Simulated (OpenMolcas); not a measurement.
# N2H (dinitrogen monohydride), step by step

We compute a series of 16 runs (UHF/ANO-S-VDZ, CASSCF(3,3)/ANO-S-VDZ, CASPT2[IPEA 0](3,3)/ANO-S-VDZ, CASPT2[IPEA 0](2,3)/ANO-S-VDZ, CASPT2[IPEA 0.1](3,3)/ANO-S-VDZ, CASPT2[IPEA 0.1](2,3)/ANO-S-VDZ, CASPT2[IPEA 0.2](3,3)/ANO-S-VDZ, CASPT2[IPEA 0.2](2,3)/ANO-S-VDZ, and more) of HN2. 

The calculation is run with OpenMolcas 26.06.

## 1. The system as given

N2H has 3 atoms, charge 0, and is taken as a doublet. As SMILES, `[N]=N`. The shape is that of a GFN2-xTB optimisation.

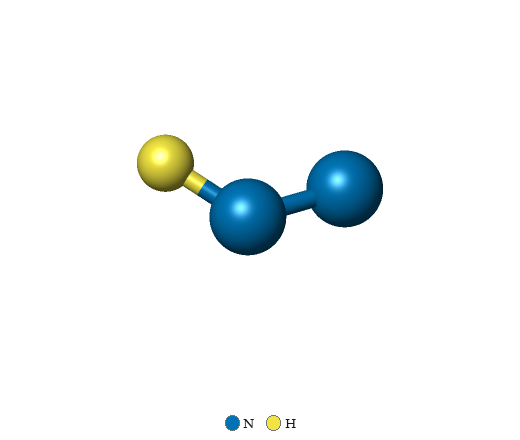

Viewed from a chosen angle; nitrogen blue, hydrogen yellow.

## 2. The energy at UHF/ANO-S-VDZ (RICD fitting, scramble 0.25) (run 1)

step1.inp reads:

```
&GATEWAY
  COORD
  3
  bohr
  N      1.35155102    -1.21025620     0.61457673
  N     -0.45950580    -0.35031743    -0.28863677
  H     -0.89202632     1.56057363    -0.32593996
  BASIS=ANO-S-VDZ
  GROUP=NoSym
  RICD

&SEWARD

&SCF
  UHF
  SPIN=2
  SCRAMBLE=0.25
  PRORBITALS=0
```

Started as:

```console
$ export MOLCAS_MEM=1860
$ pymolcas step1.inp > step1.log
```

The log of the run:

```text
--- Start Module: gateway ---
[...]
--- Stop Module: gateway /rc=_RC_ALL_IS_WELL_ ---
--- Start Module: seward ---
[...]
      Basis functions           20
--- Stop Module: seward /rc=_RC_ALL_IS_WELL_ ---
--- Start Module: scf ---
[...]
       Convergence after  24 Iterations
[...]
::    Total SCF energy                               -109.3644539661
[...]
      Total spin, S                                     0.5694142418
[...]
      Total electronic charge=   15.000000
      Total            charge=   -0.000000
[...]
      Dipole Moment (debye):
      Origin of the operator (angstrom)=    0.2114   -0.3699    0.0773
                   X= -5.4905E-01               Y=  2.3709E+00               Z= -5.3074E-02           Total=  2.4342E+00
      Quadrupole Moment (debye*angstrom):
[...]
--- Stop Module: scf /rc=_RC_ALL_IS_WELL_ ---
[...]
```

Wall time 1.8 s (1 thread of Arm Neoverse V2, shared host); peak memory 0.08 GiB.

## 3. The energy at CASSCF(3,3)/ANO-S-VDZ (RICD fitting) (run 2)

step2.inp reads:

```
* HN2 CASSCF

&GATEWAY
  COORD
  3
  bohr
  N      1.35155102    -1.21025620     0.61457673
  N     -0.45950580    -0.35031743    -0.28863677
  H     -0.89202632     1.56057363    -0.32593996
  BASIS=ANO-S-VDZ
  GROUP=NoSym
  RICD

&SEWARD

&RASSCF
  FILEORB=$CurrDir/step1.UnaOrb
  SPIN=2
  NACTEL=3 0 0
  INACTIVE=6
  RAS2=3
  ORBLISTING=Nothing
  ORBAPPEAR=Compact
```

Started as:

```console
$ export MOLCAS_MEM=1860
$ pymolcas step2.inp > step2.log
```

The log of the run:

```text
--- Start Module: gateway ---
[...]
--- Stop Module: gateway /rc=_RC_ALL_IS_WELL_ ---
--- Start Module: seward ---
[...]
      Basis functions           20
--- Stop Module: seward /rc=_RC_ALL_IS_WELL_ ---
--- Start Module: rasscf ---
[...]
      Number of active orbitals                  3
[...]
      Spin quantum number                      0.5
[...]
      Active orbitals                            3
[...]
      Number of CSFs                             8
[...]
      Number of root(s) required                 1
[...]
      Convergence after  9 iterations
[...]
      printout of CI-coefficients larger than  0.05 for root  1
      energy=    -109.398526
      conf/sym  111     Coeff  Weight
             1  2u0  -0.97532 0.95126
             8  0u2  -0.21435 0.04595
      Natural orbitals and occupation numbers for root  1
      sym 1:   1.905309   1.000000   0.094691
      ************************************************************************************************************************
      *                                                    Final results                                                     *
[...]
::    RASSCF root number  1 Total energy:   -109.39852591
[...]
      Total electronic charge=   15.000000
      Total            charge=   -0.000000
[...]
      Dipole Moment (debye):
      Origin of the operator (angstrom)=    0.2114   -0.3699    0.0773
                   X= -6.6014E-01               Y=  2.4457E+00               Z= -1.0609E-01           Total=  2.5355E+00
      Quadrupole Moment (debye*angstrom):
[...]
--- Stop Module: rasscf /rc=_RC_ALL_IS_WELL_ ---
[...]
```

Run time: 1.5 s. Hardware: 1 thread of Arm Neoverse V2, shared host; peak memory 0.083 GiB.

## 4. A single-point energy at CASPT2[IPEA 0](3,3)/ANO-S-VDZ (RICD fitting, ipea shift 0 Eh, pt2 variant SS) (run 3)

step3.inp reads:

```
* HN2 CASPT2
&gateway
coord
3
bohr
N      1.35155102    -1.21025620     0.61457673
N     -0.45950580    -0.35031743    -0.28863677
H     -0.89202632     1.56057363    -0.32593996
basis
ANO-S-VDZ
group
NoSym
ricd
&seward
&rasscf
fileorb
$CurrDir/step2.RasOrb
spin
2
nactel
3 0 0
inactive
6
ras2
3
orblisting
Nothing
orbappear
Compact
&caspt2
ipea
0
imaginary
0.2
```

Started as:

```console
$ export MOLCAS_MEM=1860
$ pymolcas step3.inp > step3.log
```

The log of the run:

```text
--- Start Module: gateway ---
[...]
--- Stop Module: gateway /rc=_RC_ALL_IS_WELL_ ---
[...]
      Basis functions           20
[...]
--- Start Module: rasscf ---
[...]
      Number of active orbitals                  3
[...]
      Spin quantum number                      0.5
[...]
      Active orbitals                            3
[...]
      Number of CSFs                             8
[...]
      Number of root(s) required                 1
[...]
      Convergence after  4 iterations
[...]
      printout of CI-coefficients larger than  0.05 for root  1
      energy=    -109.398526
      conf/sym  111     Coeff  Weight
             1  2u0  -0.97532 0.95126
             8  0u2  -0.21435 0.04595
      Natural orbitals and occupation numbers for root  1
      sym 1:   1.905309   1.000000   0.094691
      ************************************************************************************************************************
      *                                                    Final results                                                     *
[...]
::    RASSCF root number  1 Total energy:   -109.39852591
[...]
      Total electronic charge=   15.000000
      Total            charge=   -0.000000
[...]
      Dipole Moment (debye):
      Origin of the operator (angstrom)=    0.2114   -0.3699    0.0773
                   X= -6.6009E-01               Y=  2.4457E+00               Z= -1.0610E-01           Total=  2.5354E+00
      Quadrupole Moment (debye*angstrom):
[...]
--- Stop Module: rasscf /rc=_RC_ALL_IS_WELL_ ---
--- Start Module: caspt2 ---
[...]
      E2 (Variational):          -0.1515308098
      Total energy:            -109.5500567215
[...]
      Reference weight:           0.93632
[...]
::    CASPT2 Root  1     Total energy:   -109.55005672
[...]
--- Stop Module: caspt2 /rc=_RC_ALL_IS_WELL_ ---
[...]
```

It took 1.6 s on 1 thread of Arm Neoverse V2, shared host; peak memory 0.083 GiB.

Runs 4 to 15 aren't shown in full; the table further down has their settings and results.

## 5. The singlet cation: the energy at CASPT2[IPEA 0.5](2,3)/ANO-S-VDZ (RICD fitting, ipea shift 0.5 Eh, pt2 variant SS) (run 16)

step16.inp reads:

```
&gateway
 coord
 3
 angstrom
 N        0.715210      -0.640440       0.325220
 N       -0.243160      -0.185380      -0.152740
 H       -0.472040       0.825820      -0.172480
 basis=ANO-S-VDZ
 group=NoSym
 ricd

&seward

&rasscf
 fileorb=$CurrDir/step2.RasOrb
 spin=1
 nactel=2 0 0
 inactive=6
 ras2=3
 orblisting=Nothing
 orbappear=Compact

&caspt2
 ipea=0.5
 imaginary=0.2
```

Started as:

```console
$ export MOLCAS_MEM=1860
$ pymolcas step16.inp > step16.log
```

The log of the run:

```text
--- Start Module: gateway ---
[...]
--- Stop Module: gateway /rc=_RC_ALL_IS_WELL_ ---
[...]
      Basis functions           20
[...]
--- Start Module: rasscf ---
[...]
      Number of active orbitals                  3
[...]
      Spin quantum number                      0.0
[...]
      Active orbitals                            3
[...]
      Number of CSFs                             6
[...]
      Number of root(s) required                 1
[...]
      Convergence after 23 iterations
[...]
      printout of CI-coefficients larger than  0.05 for root  1
      energy=    -109.057669
      conf/sym  111     Coeff  Weight
             1  200  -0.97271 0.94617
             6  002   0.23144 0.05356
      Natural orbitals and occupation numbers for root  1
      sym 1:   1.892348   0.000524   0.107128
      ************************************************************************************************************************
      *                                                    Final results                                                     *
[...]
::    RASSCF root number  1 Total energy:   -109.05766937
[...]
      Total electronic charge=   14.000000
      Total            charge=    1.000000
[...]
      Dipole Moment (debye):
      Origin of the operator (angstrom)=    0.2114   -0.3699    0.0773
                   X= -1.0199E+00               Y=  2.7348E+00               Z= -2.7315E-01           Total=  2.9316E+00
      Center of Charge (angstrom)
[...]
--- Stop Module: rasscf /rc=_RC_ALL_IS_WELL_ ---
--- Start Module: caspt2 ---
[...]
      E2 (Variational):          -0.1734341289
      Total energy:            -109.2311035033
[...]
      Reference weight:           0.93081
[...]
::    CASPT2 Root  1     Total energy:   -109.23110350
[...]
--- Stop Module: caspt2 /rc=_RC_ALL_IS_WELL_ ---
[...]
```

It took 1.8 s on 1 thread of Arm Neoverse V2, shared host; peak memory 0.083 GiB.

## 6. The series

```csv
run,level,scramble,active rule,partner,energy (Eh),dipole moment (D) of the reference,wall time
1,"UHF/ANO-S-VDZ (RICD fitting, scramble 0.25)",0.25,–,base,-109.364454,2.43,1.8 s
2,"CASSCF(3,3)/ANO-S-VDZ (RICD fitting)",–,uhf natural orbitals,base,-109.398526,2.54,1.5 s
3,"CASPT2[IPEA 0](3,3)/ANO-S-VDZ (RICD fitting, ipea shift 0 Eh, pt2 variant SS)",–,uhf natural orbitals,base,-109.550057,2.54,1.6 s
4,"CASPT2[IPEA 0](2,3)/ANO-S-VDZ (RICD fitting, ipea shift 0 Eh, pt2 variant SS)",–,uhf natural orbitals,cation,-109.238568,–,1.8 s
5,"CASPT2[IPEA 0.1](3,3)/ANO-S-VDZ (RICD fitting, ipea shift 0.1 Eh, pt2 variant SS)",–,uhf natural orbitals,base,-109.546939,2.54,1.6 s
6,"CASPT2[IPEA 0.1](2,3)/ANO-S-VDZ (RICD fitting, ipea shift 0.1 Eh, pt2 variant SS)",–,uhf natural orbitals,cation,-109.236797,–,1.8 s
7,"CASPT2[IPEA 0.2](3,3)/ANO-S-VDZ (RICD fitting, ipea shift 0.2 Eh, pt2 variant SS)",–,uhf natural orbitals,base,-109.544376,2.54,1.6 s
8,"CASPT2[IPEA 0.2](2,3)/ANO-S-VDZ (RICD fitting, ipea shift 0.2 Eh, pt2 variant SS)",–,uhf natural orbitals,cation,-109.235245,–,1.8 s
9,"CASPT2(3,3)/ANO-S-VDZ (RICD fitting, ipea shift 0.25 Eh, pt2 variant SS)",–,uhf natural orbitals,base,-109.543188,2.54,1.6 s
10,"CASPT2(2,3)/ANO-S-VDZ (RICD fitting, ipea shift 0.25 Eh, pt2 variant SS)",–,uhf natural orbitals,cation,-109.234504,–,1.8 s
11,"CASPT2[IPEA 0.3](3,3)/ANO-S-VDZ (RICD fitting, ipea shift 0.3 Eh, pt2 variant SS)",–,uhf natural orbitals,base,-109.542055,2.54,1.6 s
12,"CASPT2[IPEA 0.3](2,3)/ANO-S-VDZ (RICD fitting, ipea shift 0.3 Eh, pt2 variant SS)",–,uhf natural orbitals,cation,-109.233785,–,1.8 s
13,"CASPT2[IPEA 0.4](3,3)/ANO-S-VDZ (RICD fitting, ipea shift 0.4 Eh, pt2 variant SS)",–,uhf natural orbitals,base,-109.539927,2.54,1.6 s
14,"CASPT2[IPEA 0.4](2,3)/ANO-S-VDZ (RICD fitting, ipea shift 0.4 Eh, pt2 variant SS)",–,uhf natural orbitals,cation,-109.232407,–,1.8 s
15,"CASPT2[IPEA 0.5](3,3)/ANO-S-VDZ (RICD fitting, ipea shift 0.5 Eh, pt2 variant SS)",–,uhf natural orbitals,base,-109.537960,2.54,1.6 s
16,"CASPT2[IPEA 0.5](2,3)/ANO-S-VDZ (RICD fitting, ipea shift 0.5 Eh, pt2 variant SS)",–,uhf natural orbitals,cation,-109.231104,–,1.8 s
```

## 7. Results

```
                                                                           quantity          value
                                               singlet cation, run 16: total energy  -109.23110 Eh
  vertical ionisation energy (to the singlet cation), CASPT2[IPEA 0](3,3)/ANO-S-VDZ       8.476 eV
vertical ionisation energy (to the singlet cation), CASPT2[IPEA 0.1](3,3)/ANO-S-VDZ       8.439 eV
vertical ionisation energy (to the singlet cation), CASPT2[IPEA 0.2](3,3)/ANO-S-VDZ       8.412 eV
          vertical ionisation energy (to the singlet cation), CASPT2(3,3)/ANO-S-VDZ       8.400 eV
vertical ionisation energy (to the singlet cation), CASPT2[IPEA 0.3](3,3)/ANO-S-VDZ       8.388 eV
vertical ionisation energy (to the singlet cation), CASPT2[IPEA 0.4](3,3)/ANO-S-VDZ       8.368 eV
vertical ionisation energy (to the singlet cation), CASPT2[IPEA 0.5](3,3)/ANO-S-VDZ       8.350 eV
```

At CASPT2[IPEA 0](3,3)/ANO-S-VDZ: the vertical ionisation energy comes to 8.48 eV (195 kcal/mol). Only the singlet of the ionised species was computed; a triplet could lie lower. At CASPT2[IPEA 0.1](3,3)/ANO-S-VDZ: the vertical ionisation energy comes to 8.44 eV (195 kcal/mol). At CASPT2[IPEA 0.2](3,3)/ANO-S-VDZ: removing an electron at fixed nuclei costs 8.41 eV (194 kcal/mol). At CASPT2(3,3)/ANO-S-VDZ: the vertical ionisation energy comes to 8.40 eV (194 kcal/mol). At CASPT2[IPEA 0.3](3,3)/ANO-S-VDZ: the vertical ionisation energy comes to 8.39 eV (193 kcal/mol). Below the UHF energy at the same shape and in the same basis (ANO-S-VDZ): CASSCF(3,3) -34.1 mEh; CASPT2[IPEA 0](3,3) -185.6 mEh; CASPT2[IPEA 0.1](3,3) -182.5 mEh; CASPT2[IPEA 0.2](3,3) -179.9 mEh; CASPT2(3,3) -178.7 mEh; CASPT2[IPEA 0.3](3,3) -177.6 mEh; CASPT2[IPEA 0.4](3,3) -175.5 mEh; CASPT2[IPEA 0.5](3,3) -173.5 mEh. Active-space methods hold only the correlation inside their space unless a perturbation or CI step follows. Spin contamination of the reference: run 1 ⟨S²⟩ = 0.89. All runs together took 27 s, the longest 1.8 s.
